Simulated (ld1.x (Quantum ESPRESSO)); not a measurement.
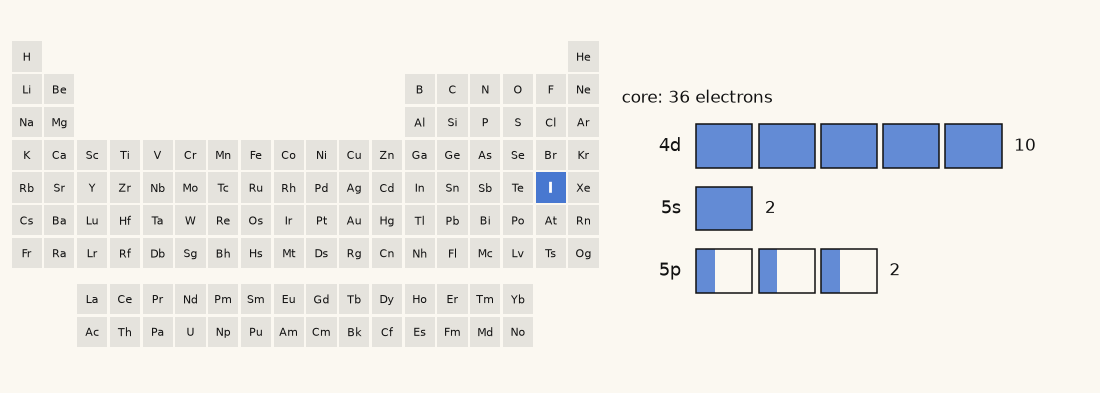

Left, the place of iodine in the periodic table; right, the valence shells of the reference configuration: a box for each of the 2l + 1 orbitals, shaded by the share of the shell that is filled, with the electron count at the right.

## Run report: I, pseudopotential generation

- system: iodine (I, Z = 53), core [Kr], reference valence 4d10 5s2 5p2 (an ion of charge +3), valence charge 17.
- method: ultrasoft potential, BLYP, scalar-relativistic, made with ld1.x (Quantum ESPRESSO) 7.5

### Input
```
 &input
   title='I', zed=53., rel=1, dft='BLYP', iswitch=3,
   config='[Kr] 4d10 5s2 5p2',
   nld=3, rlderiv=1.90, eminld=-8.0, emaxld=5.0, deld=0.04
 /
 &inputp
   pseudotype=3, tm=.true., lloc=-1, rcloc=1.35,
   nlcc=.true., new_core_ps=.true., rcore=1.00,
   file_pseudopw='I.UPF', file_wfcaegen='ae.wfc', file_wfcncgen='nc.wfc', file_beta='beta', file_chi='chi', file_wfcusgen='us.wfc'
 /
6
5S  1  0   2.00   0.00  1.25  1.75  0.0
5S  1  0   0.00   0.20  1.25  1.75  0.0
5P  2  1   2.00   0.00  1.30  1.65  0.0
5P  2  1   0.00  -1.35  1.30  1.65  0.0
4D  3  2  10.00   0.00  1.30  1.45  0.0
4D  3  2   0.00  -5.45  1.30  1.45  0.0
 &test
   configts(1)='4d10 5s2 5p2'
 /
```

### Input of the test run
```
 &input
   title='I', zed=53., rel=1, dft='BLYP', iswitch=2,
   config='[Kr] 4d10 5s2 5p2'
 /
 &test
   file_pseudo='I.UPF', nconf=8,
   configts(1)='4d10 5s2 5p2',
   configts(2)='4d10 5s2 5p5',
   configts(3)='4d10 5s2 5p4',
   configts(4)='4d10 5s2 5p3',
   configts(5)='4d10 5s2 5p4.5',
   configts(6)='4d10 5s1 5p5',
   configts(7)='4d10 5s2 5p1',
   configts(8)='4d9 5s2 5p6'
 /
```

Hardware: 1 CPU thread, shared host.

Run as:
```bash
ld1.x < I.in > I.out
```

### Output
```
     Program LD1 v.7.5
     --------------------------- All-electron run ----------------------------

     I
     scalar relativistic calculation

     atomic number is 53.00
     dft =BLYP   lsd =0 sic =0 latt =0  beta=0.20 tr2=1.0E-14
     Exchange-correlation= BLYP
                           (   1   3   1   3   0   0   0)
     mesh =1247 r(mesh) =  99.95380 a.u. xmin = -7.00 dx = 0.01250
     1 Ry =  13.60569312 eV, c = 137.03599908

     n l     nl                  e(Ry)          e(Ha)          e(eV)
     1 0     1S 1( 2.00)     -2427.1286     -1213.5643    -33022.7675
     2 0     2S 1( 2.00)      -377.0194      -188.5097     -5129.6106
     2 1     2P 1( 6.00)      -338.6567      -169.3283     -4607.6588
     3 0     3S 1( 2.00)       -77.9731       -38.9866     -1060.8784
     3 1     3P 1( 6.00)       -65.5442       -32.7721      -891.7744
     4 0     4S 1( 2.00)       -15.6224        -7.8112      -212.5534
     4 1     4P 1( 6.00)       -11.7235        -5.8618      -159.5070
     3 2     3D 1(10.00)       -46.9247       -23.4624      -638.4436
     4 2     4D 1(10.00)        -6.0355        -3.0177       -82.1165
     5 0     5S 1( 2.00)        -3.4099        -1.7049       -46.3934
     5 1     5P 1( 2.00)        -2.5153        -1.2577       -34.2227

     final scf error:  3.8E-15 reached in  31 iterations

     Etot =  -14229.736807 Ry,   -7114.868403 Ha, -193605.432212 eV

     Ekin =   14937.597111 Ry,    7468.798555 Ha,  203236.362284 eV
     Encl =  -34312.282531 Ry,  -17156.141265 Ha, -466842.386464 eV
     Eh   =    5506.350744 Ry,    2753.175372 Ha,   74917.718454 eV
     Exc  =    -361.402131 Ry,    -180.701065 Ha,   -4917.126486 eV

     normalization and overlap integrals

     s(1S/1S) =  1.000000  <r> =   0.0272  <r2> =    0.0010  r(max) =   0.0175
     s(2S/2S) =  1.000000  <r> =   0.1172  <r2> =    0.0162  r(max) =   0.0995
     s(2P/2P) =  1.000000  <r> =   0.1025  <r2> =    0.0128  r(max) =   0.0794
     s(3S/3S) =  1.000000  <r> =   0.3141  <r2> =    0.1128  r(max) =   0.2843
     s(3P/3P) =  1.000000  <r> =   0.3122  <r2> =    0.1130  r(max) =   0.2807
     s(4S/4S) =  1.000000  <r> =   0.7394  <r2> =    0.6177  r(max) =   0.6820
     s(4P/4P) =  1.000000  <r> =   0.7911  <r2> =    0.7131  r(max) =   0.7169
     s(3D/3D) =  1.000000  <r> =   0.2886  <r2> =    0.0986  r(max) =   0.2327
     s(4D/4D) =  1.000000  <r> =   0.9161  <r2> =    0.9806  r(max) =   0.7728
     s(5S/5S) =  1.000000  <r> =   1.8293  <r2> =    3.7503  r(max) =   1.6565
     s(5P/5P) =  1.000000  <r> =   2.1182  <r2> =    5.0471  r(max) =   1.8771

     ------------------------ End of All-electron run ------------------------

     --------------------- Generating US pseudopotential ---------------------

      Generating local potential from pseudized AE potential:
      Matching radius rcloc =   1.3500

      Local pseudo, rcloc= 1.356 Estimated cut-off energy=    12.88 Ry

      Computing core charge for nlcc:

       r > 1.00 : true rho core
      Core charge pseudized with two Bessel functions
      Integrated core pseudo-charge :  12.92

      Wfc   5S  rcut= 1.258  Using Troullier-Martins method
      Wfc-us  5S rcutus= 1.741  Estimated cut-off energy=    15.07 Ry

      Wfc   5S  rcut= 1.258  Using Troullier-Martins method
      Wfc-us  5S rcutus= 1.741  Estimated cut-off energy=    21.68 Ry

      Wfc   5P  rcut= 1.290  Using Troullier-Martins method
      Wfc-us  5P rcutus= 1.657  Estimated cut-off energy=    26.13 Ry

      Wfc   5P  rcut= 1.290  Using Troullier-Martins method
      Wfc-us  5P rcutus= 1.657  Estimated cut-off energy=    27.54 Ry

      Wfc   4D  rcut= 1.290  Using Troullier-Martins method
      Wfc-us  4D rcutus= 1.462  Estimated cut-off energy=    56.62 Ry

      Wfc   4D  rcut= 1.290  Using Troullier-Martins method
      Wfc-us  4D rcutus= 1.462  Estimated cut-off energy=    63.64 Ry

     ------------------- End of pseudopotential generation -------------------

     --------------------------- All-electron run ----------------------------

     I
     scalar relativistic calculation

     atomic number is 53.00
     dft =BLYP   lsd =0 sic =0 latt =0  beta=0.20 tr2=1.0E-14
     Exchange-correlation= BLYP
                           (   1   3   1   3   0   0   0)
     mesh =1247 r(mesh) =  99.95380 a.u. xmin = -7.00 dx = 0.01250
     1 Ry =  13.60569312 eV, c = 137.03599908

     n l     nl                  e(Ry)          e(Ha)          e(eV)
     1 0     1S 1( 2.00)     -2427.1286     -1213.5643    -33022.7675
     2 0     2S 1( 2.00)      -377.0194      -188.5097     -5129.6106
     2 1     2P 1( 6.00)      -338.6567      -169.3283     -4607.6588
     3 0     3S 1( 2.00)       -77.9731       -38.9866     -1060.8784
     3 1     3P 1( 6.00)       -65.5442       -32.7721      -891.7744
     4 0     4S 1( 2.00)       -15.6224        -7.8112      -212.5534
     4 1     4P 1( 6.00)       -11.7235        -5.8618      -159.5070
     3 2     3D 1(10.00)       -46.9247       -23.4624      -638.4436
     4 2     4D 1(10.00)        -6.0355        -3.0177       -82.1165
     5 0     5S 1( 2.00)        -3.4099        -1.7049       -46.3934
     5 1     5P 1( 2.00)        -2.5153        -1.2577       -34.2227

     final scf error:  3.8E-15 reached in  31 iterations

     Etot =  -14229.736807 Ry,   -7114.868403 Ha, -193605.432212 eV

     Ekin =   14937.597111 Ry,    7468.798555 Ha,  203236.362284 eV
     Encl =  -34312.282531 Ry,  -17156.141265 Ha, -466842.386464 eV
     Eh   =    5506.350744 Ry,    2753.175372 Ha,   74917.718454 eV
     Exc  =    -361.402131 Ry,    -180.701065 Ha,   -4917.126486 eV

     normalization and overlap integrals

     s(1S/1S) =  1.000000  <r> =   0.0272  <r2> =    0.0010  r(max) =   0.0175
     s(2S/2S) =  1.000000  <r> =   0.1172  <r2> =    0.0162  r(max) =   0.0995
     s(2P/2P) =  1.000000  <r> =   0.1025  <r2> =    0.0128  r(max) =   0.0794
     s(3S/3S) =  1.000000  <r> =   0.3141  <r2> =    0.1128  r(max) =   0.2843
     s(3P/3P) =  1.000000  <r> =   0.3122  <r2> =    0.1130  r(max) =   0.2807
     s(4S/4S) =  1.000000  <r> =   0.7394  <r2> =    0.6177  r(max) =   0.6820
     s(4P/4P) =  1.000000  <r> =   0.7911  <r2> =    0.7131  r(max) =   0.7169
     s(3D/3D) =  1.000000  <r> =   0.2886  <r2> =    0.0986  r(max) =   0.2327
     s(4D/4D) =  1.000000  <r> =   0.9161  <r2> =    0.9806  r(max) =   0.7728
     s(5S/5S) =  1.000000  <r> =   1.8293  <r2> =    3.7503  r(max) =   1.6565
     s(5P/5P) =  1.000000  <r> =   2.1182  <r2> =    5.0471  r(max) =   1.8771

     ------------------------ End of All-electron run ------------------------

     Computing logarithmic derivative in   1.88887
     Computing logarithmic derivative in   1.88887
     Computing the partial wave expansion
     R is outside the sphere for l=    0 j= 0.00
     R is outside the sphere for l=    0 j= 0.00
     R is outside the sphere for l=    1 j= 0.00
     R is outside the sphere for l=    1 j= 0.00
     R is outside the sphere for l=    2 j= 0.00
     R is outside the sphere for l=    2 j= 0.00

     ---------------------- Testing the pseudopotential ----------------------

     I
     scalar relativistic calculation

     atomic number is 53.00   valence charge is 17.00
     dft =BLYP   lsd =0 sic =0 latt =0  beta=0.20 tr2=1.0E-14
     mesh =1247 r(mesh) =  99.95380 xmin = -7.00 dx = 0.01250

     n l     nl             e AE (Ry)        e PS (Ry)    De AE-PS (Ry)
     3 2     4D   1(10.00)       -6.03545       -6.03545        0.00000
     1 0     5S   1( 2.00)       -3.40985       -3.40986        0.00001
     2 1     5P   1( 2.00)       -2.51532       -2.51532        0.00000

     eps = 1.9E-15  iter =  5

     Etot =  -14229.736807 Ry,   -7114.868403 Ha, -193605.432212 eV
     Etotps =  -249.593368 Ry,    -124.796684 Ha,   -3395.890775 eV

     Ekin =      67.810486 Ry,      33.905243 Ha,     922.608663 eV
     Encl =    -451.029300 Ry,    -225.514650 Ha,   -6136.566241 eV
     Ehrt =     149.453419 Ry,      74.726710 Ha,    2033.417357 eV
     Ecxc =     -59.839850 Ry,     -29.919925 Ha,    -814.162641 eV
     (Ecc =     -31.103943 Ry,     -15.551972 Ha,    -423.190710 eV)
     Epseu=      44.011877 Ry,      22.005938 Ha,     598.812088 eV

     ---------------------- End of pseudopotential test ----------------------
```

### Output of the test run (extracts)
```
     ---------------------- Testing the pseudopotential ----------------------

     I
     scalar relativistic calculation

     atomic number is 53.00   valence charge is 17.00
     dft =BLYP   lsd =0 sic =0 latt =0  beta=0.20 tr2=1.0E-14
     mesh =1247 r(mesh) =  99.95380 xmin = -7.00 dx = 0.01250

     n l     nl             e AE (Ry)        e PS (Ry)    De AE-PS (Ry)
     3 2     4D   1(10.00)       -6.03545       -6.03545        0.00000
     1 0     5S   1( 2.00)       -3.40985       -3.40986        0.00001
     2 1     5P   1( 2.00)       -2.51532       -2.51532        0.00000

     eps = 3.3E-17  iter =  5

     Etot =  -14229.736807 Ry,   -7114.868403 Ha, -193605.432212 eV
     Etotps =  -249.593368 Ry,    -124.796684 Ha,   -3395.890776 eV

     Ekin =      67.810486 Ry,      33.905243 Ha,     922.608662 eV
     Encl =    -451.029300 Ry,    -225.514650 Ha,   -6136.566242 eV
     Ehrt =     149.453419 Ry,      74.726710 Ha,    2033.417357 eV
     Ecxc =     -59.839850 Ry,     -29.919925 Ha,    -814.162641 eV
     (Ecc =     -31.103943 Ry,     -15.551972 Ha,    -423.190710 eV)
     Epseu=      44.011877 Ry,      22.005938 Ha,     598.812088 eV

     ---------------------- End of pseudopotential test ----------------------

     ---------------------- Testing the pseudopotential ----------------------

     I
     scalar relativistic calculation

     atomic number is 53.00   valence charge is 17.00
     dft =BLYP   lsd =0 sic =0 latt =0  beta=0.20 tr2=1.0E-14
     mesh =1247 r(mesh) =  99.95380 xmin = -7.00 dx = 0.01250

     n l     nl             e AE (Ry)        e PS (Ry)    De AE-PS (Ry)
     3 2     4D   1(10.00)       -3.67915       -1.18160       -2.49755  !
     1 0     5S   1( 2.00)       -1.27020       -0.34930       -0.92090  !
     2 1     5P   1( 5.00)       -0.50819       -0.12333       -0.38486  !

     eps = 9.1E-16  iter = 26

     Etot =  -14234.137435 Ry,   -7117.068718 Ha, -193665.305812 eV
     Etotps =   -44.235144 Ry,     -22.117572 Ha,    -601.849800 eV
     dEtot_ae =      -4.400628 Ry
     dEtot_ps =     205.358224 Ry,   Delta E=    -209.758852 Ry

     Ekin =     -13.131201 Ry,      -6.565600 Ha,    -178.659090 eV
     Encl =       0.000000 Ry,       0.000000 Ha,       0.000000 eV
     Ehrt =       0.000000 Ry,       0.000000 Ha,       0.000000 eV
     Ecxc =     -31.103943 Ry,     -15.551972 Ha,    -423.190710 eV
     (Ecc =     -31.103943 Ry,     -15.551972 Ha,    -423.190710 eV)

     ---------------------- End of pseudopotential test ----------------------

     ---------------------- Testing the pseudopotential ----------------------

     I
     scalar relativistic calculation

     atomic number is 53.00   valence charge is 17.00
     dft =BLYP   lsd =0 sic =0 latt =0  beta=0.20 tr2=1.0E-14
     mesh =1247 r(mesh) =  99.95380 xmin = -7.00 dx = 0.01250

     n l     nl             e AE (Ry)        e PS (Ry)    De AE-PS (Ry)
     3 2     4D   1(10.00)       -4.37844       -4.37182       -0.00663  !
     1 0     5S   1( 2.00)       -1.91949       -1.91785       -0.00164
     2 1     5P   1( 4.00)       -1.11582       -1.11394       -0.00188

     eps = 8.7E-15  iter = 10

     Etot =  -14233.331939 Ry,   -7116.665970 Ha, -193654.346480 eV
     Etotps =  -253.187083 Ry,    -126.593541 Ha,   -3444.785748 eV
     dEtot_ae =      -3.595132 Ry
     dEtot_ps =      -3.593714 Ry,   Delta E=      -0.001418 Ry

     Ekin =      68.927629 Ry,      34.463815 Ha,     937.808175 eV
     Encl =    -479.849569 Ry,    -239.924785 Ha,   -6528.685986 eV
     Ehrt =     173.617644 Ry,      86.808822 Ha,    2362.188390 eV
     Ecxc =     -61.232191 Ry,     -30.616096 Ha,    -833.106401 eV
     (Ecc =     -31.103943 Ry,     -15.551972 Ha,    -423.190710 eV)
     Epseu=      45.349404 Ry,      22.674702 Ha,     617.010074 eV

     ---------------------- End of pseudopotential test ----------------------

     ---------------------- Testing the pseudopotential ----------------------

     I
     scalar relativistic calculation

     atomic number is 53.00   valence charge is 17.00
     dft =BLYP   lsd =0 sic =0 latt =0  beta=0.20 tr2=1.0E-14
     mesh =1247 r(mesh) =  99.95380 xmin = -7.00 dx = 0.01250

     n l     nl             e AE (Ry)        e PS (Ry)    De AE-PS (Ry)
     3 2     4D   1(10.00)       -5.16932       -5.16565       -0.00367
     1 0     5S   1( 2.00)       -2.63765       -2.63643       -0.00122
     2 1     5P   1( 3.00)       -1.78934       -1.78799       -0.00135

     eps = 7.6E-15  iter = 10

     Etot =  -14231.884580 Ry,   -7115.942290 Ha, -193634.654152 eV
     Etotps =  -251.741004 Ry,    -125.870502 Ha,   -3425.110844 eV
     dEtot_ae =      -2.147773 Ry
     dEtot_ps =      -2.147635 Ry,   Delta E=      -0.000138 Ry

     Ekin =      68.447046 Ry,      34.223523 Ha,     931.269498 eV
     Encl =    -466.122977 Ry,    -233.061489 Ha,   -6341.926186 eV
     Ehrt =     161.705567 Ry,      80.852783 Ha,    2200.116316 eV
     Ecxc =     -60.565657 Ry,     -30.282828 Ha,    -824.037737 eV
     (Ecc =     -31.103943 Ry,     -15.551972 Ha,    -423.190710 eV)
     Epseu=      44.795018 Ry,      22.397509 Ha,     609.467265 eV

     ---------------------- End of pseudopotential test ----------------------
```

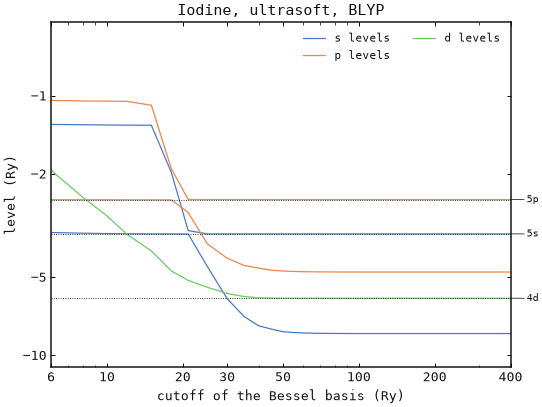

The pseudo-atom Hamiltonian at the reference potential is diagonalised in spherical Bessel functions (20 bohr box) up to the cutoff. Curves: the lowest levels of each channel that holds a bound state. Dotted lines: the all-electron valence levels.

- Ghost states: below the valence levels: s at -112.3 eV, p at -65.1 eV. A ghost is a state of the pseudo-atom that lies below a valence level of its channel, or is bound in a channel without one, and matches no all-electron valence level; bound levels above the valence ones can be real empty states. In Ry: s -8.26, p -4.78.
- All-electron valence levels: 5s: -3.4 Ry; 5p: -2.52 Ry; 4d: -6.0 Ry.
- Onset of the ghost: the lowest s curve lies clearly below the lowest valence level of its channel from about 25 Ry on and ends at -8.26 Ry.

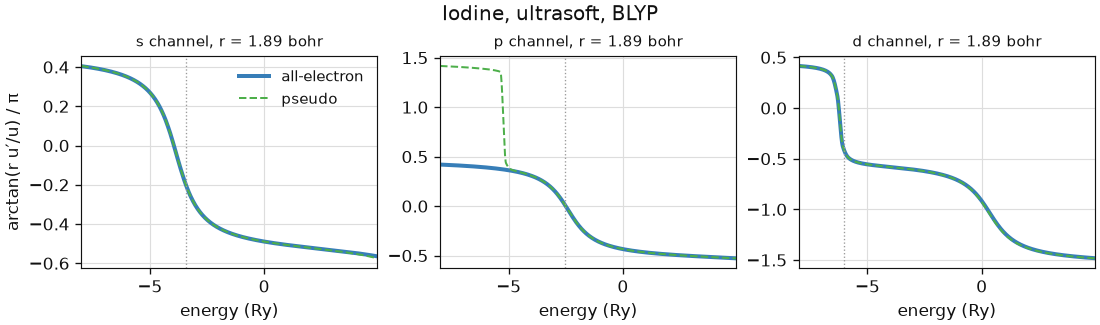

Unwrapped phase arctan(r u′/u) in units of π against energy, all-electron (solid) and pseudo (dashed); the pseudo phase is matched to the all-electron one at the reference energy. Here u = r R(r). A near-vertical step is a level narrower than the spacing of the points behind the curves. The dotted line marks the reference energy of the channel.

- Range over which the phases agree within 0.05 rad: s: over the whole range drawn; p: from about -5.0 Ry upwards; d: over the whole range drawn.
- Ghost states: Going away from the reference energies, the phases part by more than π/2 in: p at about -5.2 Ry (below its reference energy, pseudo phase higher). Such a step is either a state that only one of the two atoms has or an ordinary level shifted in energy. The separate test gives: ghost states below the valence levels: s at -112.3 eV, p at -65.1 eV.

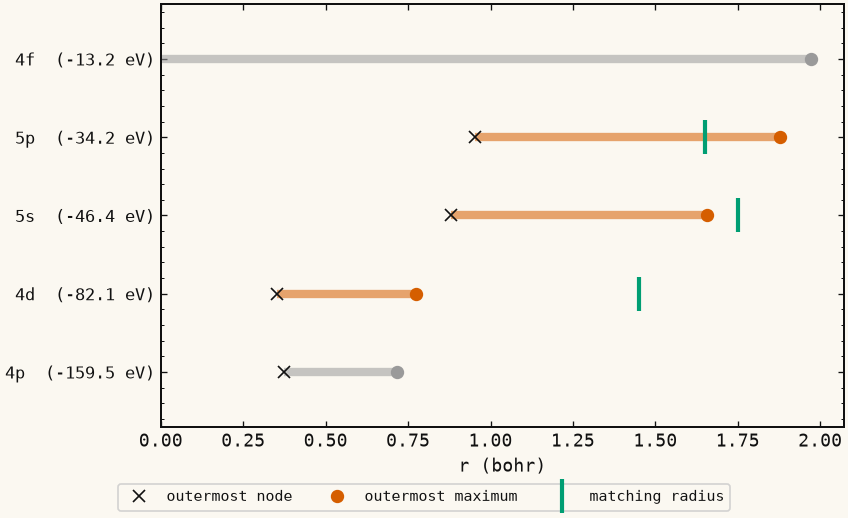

Outer shells of the all-electron reference atom: each bar runs from the outermost node (or the nucleus) to the outermost maximum of u(r); the tick is the radius chosen for the pseudo-wave. Shells without a tick have no pseudo-wave of their own. Levels, nodes and maxima are from ld1.x, scalar-relativistic.

- Radii against the shells: 4d: 1.45 bohr, outside the maximum; 5s: 1.75 bohr, outside the maximum; 5p: 1.65 bohr, between node and maximum.

### Summary

- outcome: generated, with a ghost state
- cutoffs needed: 70 Ry and 120 Ry (the cutoffs, on a coarse ladder, from which the occupation-weighted sum of valence levels, in a spherical-Bessel basis at the reference potential, stays within 10 and 1 mRy of its value at 400 Ry); ghost states and empty shells don't enter this sum
- ghost test: ghost states below the valence levels: s at -112.3 eV, p at -65.1 eV (spherical-Bessel basis up to 400 Ry, 20 bohr box)
- configuration tests: test run stopped at test 4 of 7 (negative rho), 1 before it not solved
- lowest eigenvalue of the overlap operator S in a Bessel basis (separate test): 0.49 (s channel)
- largest excitation error among the tests solved: -19 meV (all-electron minus pseudo) for 4d10 5s2 5p4
- range over which the phases arctan(r u′/u) at the test radius agree within 0.05 rad (a looser test near the poles than one of phase shifts): s: over the whole range computed; p: from about -5.0 Ry upwards; d: over the whole range computed
- wall time: 1.8 s

### Remarks

The potential has a bound ghost state, so it can't be used as it stands.
